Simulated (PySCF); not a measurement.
# C$_{4}$H$_{7}$B: what the fields show

```xyz
12

B     1.1352    1.4035    0.1758
C     0.6357    0.0071    0.6096
C    -0.8238   -0.4351    0.6102
C    -1.0910   -0.3017   -0.8547
C     0.0953   -1.0543   -0.3436
H     2.0465    1.8682    0.7448
H     0.6475    2.0135   -0.6925
H     1.1874   -0.4485    1.4348
H    -1.4263   -0.7752    1.4249
H    -1.9067   -0.8877   -1.2623
H    -0.9573    0.6517   -1.3441
H     0.4588   -2.0423   -0.5291
```

Geometry: GFN2-xTB.

The calculation used PBE0/def2-SVPD, SCF density, gas phase (PySCF).

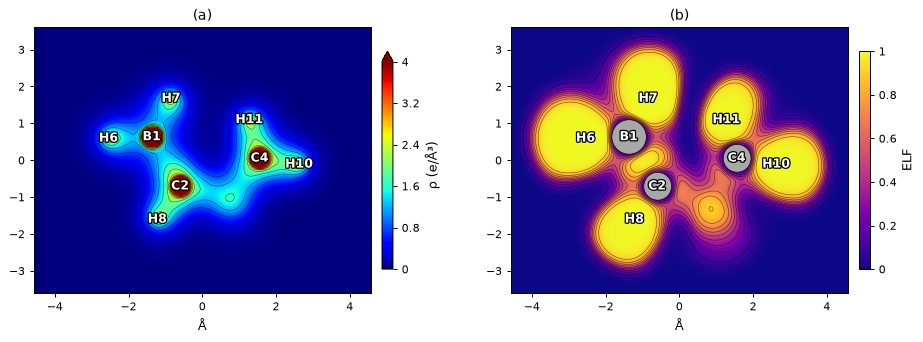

Figure 1. (a) total electron density; (b) ELF on the plane of atoms H10, C4 and H11. Grey discs cover the atomic cores in the ELF map.

### Describe what can be read from this map.

- The plane passes through B, C and H nuclei.
- C–B (1.55 Å): the density is about 1.5 e/Å³ at the midpoint; the ELF peaks at about 1 between the atoms (a shared electron pair).
- C–H (1.09 Å): ρ at the midpoint is about 1.9 e/Å³; the ELF climbs to about 1 towards the hydrogen, as it does in any bond to H: an ordinary covalent bond to hydrogen.
- B–H (1.17 Å): ρ at the midpoint is about 1.3 e/Å³; the ELF climbs to about 1 towards the hydrogen: an ordinary covalent bond to hydrogen.

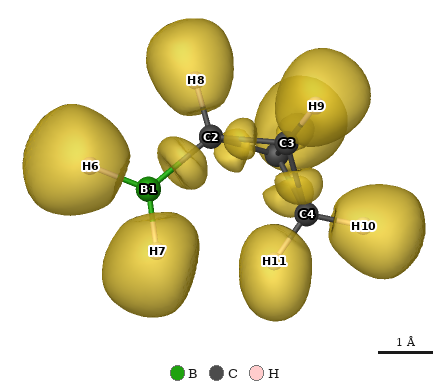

Figure 2. Isosurface of the electron localisation function at 0.8 (yellow), seen at a tilt. Only the valence region is drawn (cores and ρ < 0.01 e/Å³ removed).

### Identify the bonds, lone pairs and shells in this picture.

At this value the surface marks out one region between bonded B–C atoms (shared pairs), five regions between bonded C–C atoms (shared pairs) and seven regions around hydrogen nuclei.


C–C (1.46 Å): the ELF peaks at about 0.75 between the atoms (a shared electron pair).

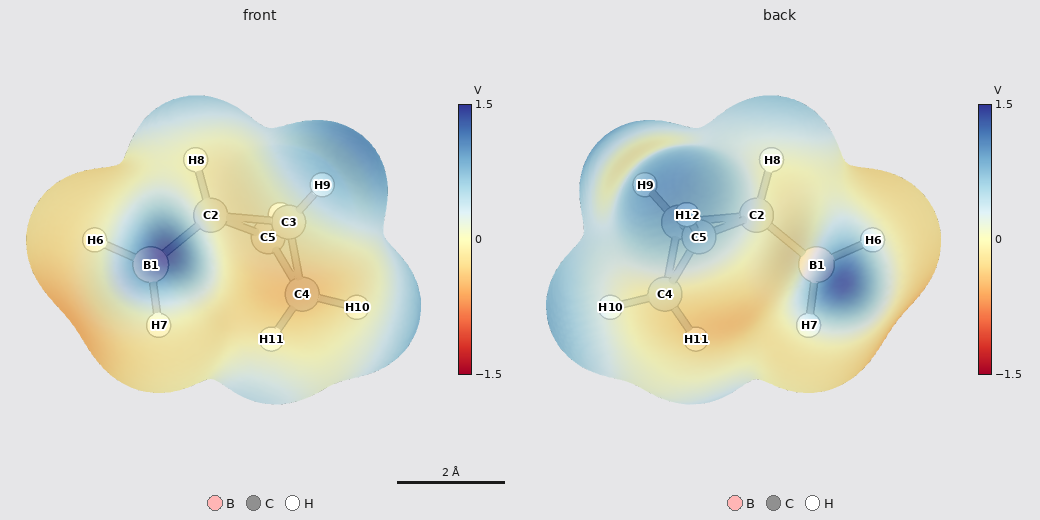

Figure 3. The electrostatic potential painted on the density surface at 0.002 e/bohr³, seen from the front and from behind; the colour scale runs from red (negative) to blue (positive).

### Where is the surface potential most negative and most positive?

The most negative region (about −0.5 V, or −12 kcal/mol for a unit charge) lies over H7, the most positive (about +1.3 V, or +30 kcal/mol for a unit charge) over B1.

### How polar is the molecule by this calculation?

Its dipole moment is 1.46 D.

The TDDFT PBE0/def2-SVPD run behind this (12 atoms in its input) took 16 s of wall time on one thread of Arm Neoverse V2, with a peak memory of 0.64 GiB. The host was shared, so the time is rough.
